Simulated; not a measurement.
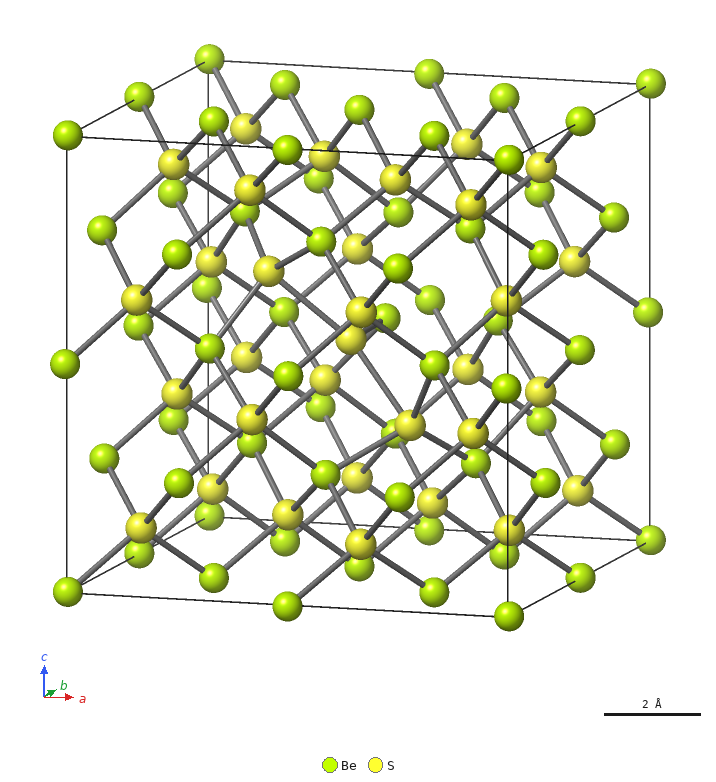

*The structure (ball-and-stick view of the cell of the calculation, seen slightly off an axis).*

# Single-point calculation of Be₃₂S₃₂

The run: single-point calculation of Be₃₂S₃₂ (defect cell, 64 atoms in the cell). Method and program: DFT, r2SCAN, PAW, plane waves.

**Log**
```
Pseudopotentials: kind: paw
Functional definition: r2SCAN
  parameter k0 = 0.174
  parameter k1 = 0.065
  parameter a1 = 4.9479
  exchange = r2scan_x(k0 = k0, k1 = k1, a1 = a1)
  correlation = r2scan_c
Crystal: 64 atoms, lattice volume = 905.914 Å³
Basis set: ecut = 500 eV, 22983 PW (Γ), exchange–correlation on 288×288×288 points (64 copies of the dense FFT grid, shifted against one another)
Bands: 192, of which v1, the nominal top of the filled ones, is band 128 counted from 1 (127 counted from 0)
Symmetry: 1 space group operations
k-points: 1
Non-local potential: Be, projectors of the file, l = 0: 2, l = 1: 2, l = 2: 1
Non-local potential: S, projectors of the file, l = 0: 2, l = 1: 2, l = 2: 2
PAW form: soft (Blöchl's): semilocal exchange-correlation on the pseudo side does not see the compensation charge
PAW frozen core: Be, regenerated for the run's functional (the file was generated under x = pbe(κ = 0.804, μ = 0.2195149727645171), c = pbe(β = 0.06672455060314922))
PAW frozen core: S, regenerated for the run's functional (the file was generated under x = pbe(κ = 0.804, μ = 0.2195149727645171), c = pbe(β = 0.06672455060314922))
PAW one-centre angular grid: Be, 302 points (default); XC on 255 of its mesh's 2635 points in the sphere
PAW one-centre angular grid: S, 302 points (default); XC on 160 Gauss nodes
Initial density: superposition of atomic densities (neutral atoms: chi_scale 0, normalization atom), corrected by the library's trained network
Initial wavefunctions: pseudopotential atomic-orbital guess
Functional: x = r2scan, c = r2scan; τ floored in thin density (d = 2e-4 eV/Å³)
SCF iter   1: F=—  HF=-32039.951958 eV  |F-HF|=—  |Δ(HF+E_count)|=         —  Δρ=5.29e-3  dr2=3.42e-1  dr2_τ=9.74e-1  ethr=1.77e-3  ⟨swp⟩=9.0  Hψ=976  notcnv=0  defer=38
preconditioner: auto → Resta (q_TF=auto, 2.210 Å⁻¹)  ε∞=3.8  [insulator: Δε(μ)=2.288 eV  Ē_g=11.799 eV  σ=0.010 eV  W_gap=1.00  n_scr=170 (ndim 8)  ℏωp=19.7 eV  f_vac=0.000  D(μ)=0.00/eV (n_scr^D=0)  ε∞_Penn≈3.8]
SCF iter   2: F=—  HF=-32042.252976 eV  |F-HF|=—  |Δ(HF+E_count)|=    2.30e0  Δρ=3.85e-3  dr2=1.53e-1  dr2_τ=1.78e-3  ethr=1.34e-4  ⟨swp⟩=3.0  Hψ=359  notcnv=0  defer=59
SCF iter   3: F=—  HF=-32042.253632 eV  |F-HF|=—  |Δ(HF+E_count)|=   6.56e-4  Δρ=9.34e-4  dr2=8.24e-3  dr2_τ=2.14e-3  ethr=5.99e-5  ⟨swp⟩=3.0  Hψ=237  notcnv=0  defer=59
SCF iter   4: F=—  HF=-32042.253259 eV  |F-HF|=—  |Δ(HF+E_count)|=   3.72e-4  Δρ=3.28e-4  dr2=1.10e-3  dr2_τ=4.80e-5  ethr=3.22e-6  ⟨swp⟩=2.0  Hψ=239  notcnv=0  defer=59
SCF iter   5: F=—  HF=-32042.253428 eV  |F-HF|=—  |Δ(HF+E_count)|=   1.69e-4  Δρ=4.40e-5  dr2=2.13e-5  dr2_τ=9.56e-7  ethr=4.29e-7  ⟨swp⟩=2.0  Hψ=261  notcnv=0  defer=59
SCF iter   6: F=—  HF=-32042.253754 eV  |F-HF|=—  |Δ(HF+E_count)|=   3.25e-4  Δρ=1.38e-5  dr2=3.90e-6  dr2_τ=2.54e-7  ethr=8.34e-9  ⟨swp⟩=2.0  Hψ=320  notcnv=0  defer=59
SCF iter   7: F=—  HF=-32042.253754 eV  |F-HF|=—  |Δ(HF+E_count)|=   1.23e-7  Δρ=3.54e-6  dr2=1.47e-7  dr2_τ=9.98e-9  ethr=1.52e-9  ⟨swp⟩=3.0  Hψ=262  notcnv=0  defer=59
SCF iter   8: F=-32042.253754 eV  HF=-32042.253754 eV  |F-HF|=7.49e-10  |Δ(HF+E_count)|=   1.29e-8  Δρ=6.39e-7  dr2=5.37e-9  dr2_τ=4.34e-10  ethr=3.91e-11  ⟨swp⟩=22.0  Hψ=1597  notcnv=0
SCF 1 converged in 8 iterations: F = -32042.253754 eV  dr2 = 5.37e-9
  greatest PAW one-centre occupation: 0.906 electrons in one spin orbital (limit 2), on the S atom at site 32 (counted from 0), in its partial waves of l = 0
```

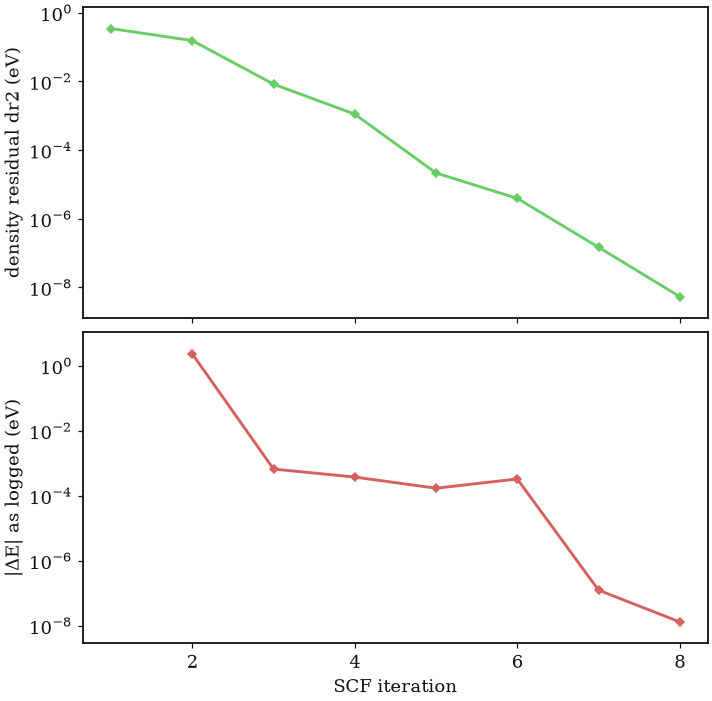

*Convergence of the self-consistent field: density residual dr2 and size of the energy change against the SCF iteration.*

The residual falls at every step.

```
NSCF: frozen V_eff on 1 k-points
SCF converged after 8 iterations
Free energy (F): -32042.253754 eV
Harris-Foulkes:  -32042.253754 eV  (|F-HF|=7.49e-10)
Internal energy: -32042.253754 eV  (E = F + TS)
E sigma→0 (E₀):  -32042.253754 eV
Fermi energy:    7.394434 eV
--- Per-component energies (eV) ---
  E_band       = -32.942557
  E_kinetic    = 4112.227203
  E_local      = -3818.020327  (includes V_loc(G=0)·N_el)
  E_nonlocal   = 1038.888107
  E_hartree    = 1218.102970
  E_xc         = -3564.189663
  E_vxc        = -3766.396017  (∫ρ·V_xc dr)
  E_paw        = -21454.763866  (= ΣΔE_a)
  E_vpaw       = -206.179016  (= ΣTr[D̂ρ^β])
  E_aug_tail   = 0.000023  (compensation charges beyond the density's cutoff)
  E_vtau       = 170.330681  (kinetic-family band-sum trace: ∫τ·v_τ [+ j·A + Jᵃ·Aᵃ] dr)
  E_ewald      = -9570.600800
  E_core_change = -3.897401  (= ΣΔE_core)
  E_smearing   = -0.000000  (= −TS)
  E_closure    = -0.000000  (closes the sum)
  Σ components = -32042.253754   (vs F -32042.253754, Δ=0.00e0)
--- Forces (eV/Å), atoms counted from 1 ---
  atom   1  Be     0.00448937     0.00002777     0.00468554
  atom   2  Be     0.01123777     0.02162881    -0.01525582
  atom   3  Be     0.01369594    -0.05739601     0.01413764
  atom   4  Be     0.00446055     0.00698201    -0.00253224
  atom   5  Be    -0.01568512     0.02144498     0.01136391
  atom   6  Be    -0.00008767     0.02256589    -0.00013047
  atom   7  Be    -0.00258985     0.00711224     0.00485850
  atom   8  Be    -0.00484000    -0.11115685    -0.00447247
  atom   9  Be    -0.00560158    -0.00243788     0.01144688
  atom  10  Be    -0.01393416     0.00447848     0.02721391
  atom  11  Be     0.00627212     0.01304998     0.01221551
  atom  12  Be     0.00761927     0.00773099    -0.02023284
  atom  13  Be     0.00708381    -0.01231945     0.00850561
  atom  14  Be     0.03984421    -0.01329498    -0.02988345
  atom  15  Be    -0.00479862     0.00409898     0.00588762
  atom  16  Be    -0.00204619     0.02297946    -0.01988757
  atom  17  Be     0.00305402     0.01339339     0.00291448
  atom  18  Be     0.00551326     0.00086852     0.00116694
  atom  19  Be     0.00003448    -0.00638871    -0.00013726
  atom  20  Be     0.03130935    -0.04252937    -0.01638017
  atom  21  Be     0.00141378     0.00095040     0.00551734
  atom  22  Be    -0.00472713     0.01728020    -0.00507873
  atom  23  Be    -0.01594135    -0.04353792     0.03062444
  atom  24  Be     0.07549478    -0.07571575     0.07492898
  atom  25  Be     0.01066331    -0.00233083    -0.00554108
  atom  26  Be     0.00785258    -0.01251058     0.00659287
  atom  27  Be     0.01183924     0.01318384     0.00595306
  atom  28  Be     0.00546007     0.00405972    -0.00530974
  atom  29  Be     0.02750370     0.00429505    -0.01418342
  atom  30  Be    -0.02954854    -0.01270271     0.03844971
  atom  31  Be    -0.02023258     0.00796437     0.00742478
  atom  32  Be    -0.01963912     0.02313046    -0.00144993
  atom  33  S      0.01917931     0.21407985     0.01669274
  atom  34  S     -0.00052441    -0.00625159    -0.00417887
  atom  35  S     -0.02093830    -0.01237833     0.00222652
  atom  36  S     -0.01981376     0.00679354    -0.01844707
  atom  37  S     -0.01934582    -0.00422959     0.01110532
  atom  38  S     -0.00053474    -0.00807065    -0.01639048
  atom  39  S      0.02222128    -0.04311867     0.02216343
  atom  40  S      0.01264748    -0.00473115    -0.01879016
  atom  41  S      0.00278051    -0.00444759     0.00503753
  atom  42  S      0.05247992     0.02980881    -0.05576864
  atom  43  S      0.01224144    -0.00692969    -0.00825553
  atom  44  S     -0.01063423     0.00111583     0.00109876
  atom  45  S      0.02501305     0.03611717    -0.03862570
  atom  46  S     -0.03977224     0.04138785     0.02444383
  atom  47  S      0.00166314    -0.00658210     0.00134000
  atom  48  S     -0.01547556    -0.02461828     0.01314723
  atom  49  S     -0.02402984    -0.04831989    -0.02715159
  atom  50  S     -0.00012199    -0.02799158     0.01501732
  atom  51  S     -0.01363794     0.03839111    -0.01386779
  atom  52  S     -0.02615615    -0.02863945     0.00426311
  atom  53  S      0.01128486    -0.02466650     0.00066328
  atom  54  S     -0.00083360     0.01555987    -0.00481757
  atom  55  S      0.00651880    -0.02824175    -0.02643643
  atom  56  S     -0.04558936     0.00249220    -0.04497191
  atom  57  S      0.00531811    -0.00256907     0.00177514
  atom  58  S     -0.04099375     0.03574179     0.02686584
  atom  59  S     -0.00767788    -0.01000692     0.01387011
  atom  60  S      0.00138958    -0.00238128     0.00114861
  atom  61  S     -0.05606234     0.02875180     0.05212597
  atom  62  S      0.02341280     0.04209819    -0.03881947
  atom  63  S     -0.00032532     0.00200658    -0.01193410
  atom  64  S      0.01112344    -0.02514129    -0.01796915
  max |Σ_I F_I| component: 6.63e-5 eV/Å
--- Band table (eV) ---
  k-point 0: bands = ["-9.3668", "-8.8029", "-8.6076", "-8.5172", "-8.3133", "-8.1845", "-8.1163", "-7.9036", "-7.8123", "-7.7516", "-7.6892", "-7.5784", "-7.5452", "-7.4914", "-7.4737", "-7.4601", "-7.4342", "-7.4063", "-7.3939", "-7.3118", "-7.1785", "-7.1508", "-7.0969", "-7.0242", "-7.0175", "-6.9816", "-6.9586", "-6.9485", "-6.9360", "-6.9300", "-6.8915", "-5.0981", "-0.6218", "-0.4972", "-0.4700", "-0.2957", "-0.1747", "-0.0930", "-0.0726", "0.0074",
      "0.0525", "0.1319", "0.2269", "0.2403", "0.2443", "0.2664", "0.3012", "0.3046", "0.3234", "0.3428", "0.3454", "0.5267", "0.5536", "0.7691", "0.7762", "0.9754", "1.1080", "1.1559", "1.1568", "1.2093", "1.2750", "1.3544", "1.3970", "1.4165", "1.4608", "1.5997", "1.6165", "1.7290", "1.8711", "1.9685", "1.9970", "2.1347", "2.1747", "2.2211", "2.3269", "2.3438", "2.3784", "2.3838", "2.4237", "2.4317",
      "2.4456", "2.4548", "2.5409", "2.5590", "2.5867", "2.6614", "2.6817", "2.7517", "2.8113", "2.9273", "2.9931", "3.0318", "3.1521", "3.1820", "3.2108", "3.2437", "3.3531", "3.3579", "3.3996", "3.4065", "3.4203", "3.4601", "3.4838", "3.5093", "3.5321", "3.5338", "3.6030", "3.7079", "3.7200", "3.7996", "3.8518", "3.9374", "3.9388", "4.0293", "4.0937", "4.1327", "4.1992", "4.2911", "4.3857", "4.4479",
      "4.4738", "4.5624", "4.5913", "4.8562", "4.8602", "5.4371", "5.6650", "6.3293", "8.4595", "9.1440", "9.4599", "9.5611", "9.7376", "10.1531", "10.1711", "10.3144", "10.3754", "10.7343", "10.8182", "10.9146", "10.9700", "10.9825", "11.0340", "11.0709", "11.0869", "11.1073", "11.1858", "11.2328", "11.2505", "11.2814", "11.3342", "11.3360", "11.4559", "11.4914", "11.5087", "11.6376", "11.6837", "11.7183", "11.7499", "11.7757",
      "11.8410", "11.8472", "11.8860", "11.9440", "12.0152", "12.0483", "12.0773", "12.1918", "12.2905", "12.3506", "12.3620", "12.4342", "12.4582", "12.4799", "12.5255", "12.5457", "12.5492", "12.5986", "12.6215", "12.6531", "12.6784", "12.7055", "12.7221", "12.7306", "12.7767", "12.8470", "12.8803", "12.9114", "12.9869", "13.0580", "13.0790", "13.2041"]
--- Löwdin populations: 64 sites ---
  site symbol       q [e]
     0     Be      0.5859
     1     Be      0.5831
     2     Be      0.5866
     3     Be      0.5844
     4     Be      0.5831
     5     Be      0.5847
     6     Be      0.5844
     7     Be      0.9963
     8     Be      0.5858
     9     Be      0.5801
    10     Be      0.5881
    11     Be      0.5845
    12     Be      0.5880
    13     Be      0.5755
    14     Be      0.5853
    15     Be      0.7654
    16     Be      0.5866
    17     Be      0.5862
    18     Be      0.5845
    19     Be      0.5794
    20     Be      0.5862
    21     Be      0.5875
    22     Be      0.5794
    23     Be      0.6161
    24     Be      0.5858
    25     Be      0.5880
    26     Be      0.5882
    27     Be      0.5853
    28     Be      0.5801
    29     Be      0.5754
    30     Be      0.5845
    31     Be      0.7653
    32      S      6.5969
    33      S      7.1203
    34      S      7.1121
    35      S      7.1114
    36      S      7.1086
    37      S      7.1121
    38      S      7.0895
    39      S      7.1086
    40      S      7.1108
    41      S      6.8409
    42      S      7.1157
    43      S      7.1230
    44      S      7.0957
    45      S      7.1084
    46      S      7.1188
    47      S      7.1193
    48      S      7.0932
    49      S      7.1138
    50      S      7.1396
    51      S      7.1072
    52      S      7.1138
    53      S      7.1186
    54      S      7.1072
    55      S      7.1166
    56      S      7.1107
    57      S      7.0957
    58      S      7.1157
    59      S      7.1188
    60      S      6.8419
    61      S      7.1083
    62      S      7.1230
    63      S      7.1194
  spilling = 0.038925 (of n_electrons = 256.000000)
```

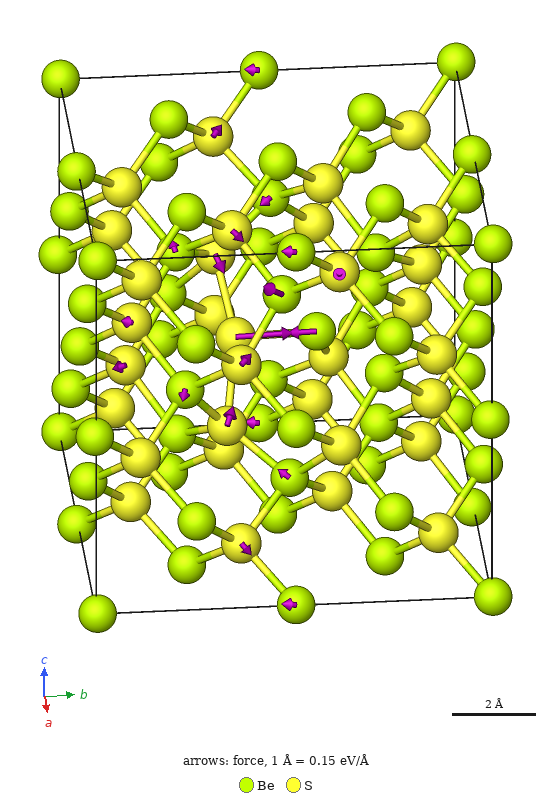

*Forces on the atoms as pink arrows (ball-and-stick view of the cell of the calculation, seen at an oblique angle); the smallest are left out.*

The largest act on S33 (0.22 eV/Å); Be24 (0.13 eV/Å); Be8 (0.11 eV/Å); S42, S61 (0.08 eV/Å). Atoms are counted from 1 in the order of the input and aren't labelled in the picture. 

This output came from the following input.

**Input**
```yaml
crystal:
  lattice:
    - [9.675994, 0.000000, 0.000000]
    - [0.000000, 9.675994, 0.000000]
    - [0.000000, 0.000000, 9.675994]
  atoms:
    - { symbol: Be, position: [0.001915, 0.002801, 0.001888] }
    - { symbol: Be, position: [0.997783, 0.996278, 0.501765] }
    - { symbol: Be, position: [0.002719, 0.504516, 0.002671] }
    - { symbol: Be, position: [0.000667, 0.505409, 0.501127] }
    - { symbol: Be, position: [0.501789, 0.996270, 0.997750] }
    - { symbol: Be, position: [0.500650, 0.005030, 0.500628] }
    - { symbol: Be, position: [0.501154, 0.505398, 0.000641] }
    - { symbol: Be, position: [0.529731, 0.601224, 0.529702] }
    - { symbol: Be, position: [0.252328, 0.253258, 0.003942] }
    - { symbol: Be, position: [0.244270, 0.249644, 0.506745] }
    - { symbol: Be, position: [0.253073, 0.753451, 0.000536] }
    - { symbol: Be, position: [0.248828, 0.760286, 0.501664] }
    - { symbol: Be, position: [0.752281, 0.251756, 0.999478] }
    - { symbol: Be, position: [0.754676, 0.247309, 0.497546] }
    - { symbol: Be, position: [0.750277, 0.752747, 0.998797] }
    - { symbol: Be, position: [0.735530, 0.752088, 0.510312] }
    - { symbol: Be, position: [0.253029, 0.004897, 0.252998] }
    - { symbol: Be, position: [0.249482, 0.002151, 0.754156] }
    - { symbol: Be, position: [0.258096, 0.504462, 0.258078] }
    - { symbol: Be, position: [0.239714, 0.510665, 0.763377] }
    - { symbol: Be, position: [0.754178, 0.002152, 0.249466] }
    - { symbol: Be, position: [0.750763, 0.000023, 0.750742] }
    - { symbol: Be, position: [0.763390, 0.510653, 0.239687] }
    - { symbol: Be, position: [0.757045, 0.491706, 0.757018] }
    - { symbol: Be, position: [0.003961, 0.253267, 0.252305] }
    - { symbol: Be, position: [0.999496, 0.251751, 0.752264] }
    - { symbol: Be, position: [0.000554, 0.753455, 0.253040] }
    - { symbol: Be, position: [0.998817, 0.752749, 0.750244] }
    - { symbol: Be, position: [0.506774, 0.249641, 0.244256] }
    - { symbol: Be, position: [0.497590, 0.247294, 0.754668] }
    - { symbol: Be, position: [0.501705, 0.760275, 0.248816] }
    - { symbol: Be, position: [0.510331, 0.752102, 0.735505] }
    - { symbol: S, position: [0.516929, 0.396940, 0.517027] }
    - { symbol: S, position: [0.127604, 0.128237, 0.127603] }
    - { symbol: S, position: [0.119830, 0.121570, 0.627603] }
    - { symbol: S, position: [0.129487, 0.627635, 0.129451] }
    - { symbol: S, position: [0.125186, 0.631151, 0.626428] }
    - { symbol: S, position: [0.627641, 0.121541, 0.119782] }
    - { symbol: S, position: [0.627714, 0.124491, 0.627688] }
    - { symbol: S, position: [0.626446, 0.631150, 0.125152] }
    - { symbol: S, position: [0.379186, 0.380377, 0.127945] }
    - { symbol: S, position: [0.342027, 0.361939, 0.662295] }
    - { symbol: S, position: [0.375815, 0.879731, 0.125212] }
    - { symbol: S, position: [0.376052, 0.881381, 0.626526] }
    - { symbol: S, position: [0.882173, 0.377291, 0.121339] }
    - { symbol: S, position: [0.875140, 0.378202, 0.623536] }
    - { symbol: S, position: [0.877110, 0.876123, 0.124644] }
    - { symbol: S, position: [0.870747, 0.872932, 0.626690] }
    - { symbol: S, position: [0.377741, 0.132236, 0.377743] }
    - { symbol: S, position: [0.375924, 0.122843, 0.881726] }
    - { symbol: S, position: [0.378772, 0.645116, 0.378747] }
    - { symbol: S, position: [0.381387, 0.631196, 0.871418] }
    - { symbol: S, position: [0.881767, 0.122834, 0.375894] }
    - { symbol: S, position: [0.875865, 0.126191, 0.875867] }
    - { symbol: S, position: [0.871427, 0.631194, 0.381356] }
    - { symbol: S, position: [0.874259, 0.626594, 0.874225] }
    - { symbol: S, position: [0.127965, 0.380371, 0.379172] }
    - { symbol: S, position: [0.121390, 0.377284, 0.882128] }
    - { symbol: S, position: [0.125229, 0.879754, 0.375769] }
    - { symbol: S, position: [0.124668, 0.876092, 0.877090] }
    - { symbol: S, position: [0.662281, 0.361974, 0.342032] }
    - { symbol: S, position: [0.623570, 0.378196, 0.875110] }
    - { symbol: S, position: [0.626563, 0.881374, 0.376044] }
    - { symbol: S, position: [0.626731, 0.872931, 0.870736] }
  symmetry: { detect: false }
kpoints:
  mp_grid: { grid: [1, 1, 1], shift: [0.25, 0.25, 0.25] }
hamiltonian:
  xc: r2scan
scf:
  occupations: { method: fermi_dirac, width: 0.01 }
output:
  forces: true
  eigenvalues: true
  populations: true
  eigenstates: { kpoints: [[0.25, 0.25, 0.25]], e_range: [-6.0, 6.0], localisation: true }
  write_density: true
  write_potential: true
  elf: true
  volumetric_format: npy
```

Launched with:
```bash
dft run in.yaml --threads 8 --pin off --max-ram 13300MiB --runs-dir r --events-out ev --progress --plain
```

**Key numbers**

```csv
quantity,value
outcome,converged
electrons treated,256
free energy,−32042.2538 eV
Fermi energy,7.394 eV
largest force (length of the vector),0.216 eV/Å
hardware,"8 threads of Intel Xeon, 14 GiB of memory available, shared host"
wall time,11 s (CPU time 83 s)
peak memory,2.7 GiB
```

**Remarks**

The k-point mesh is coarse for a cell of this size, so the results may not be converged.
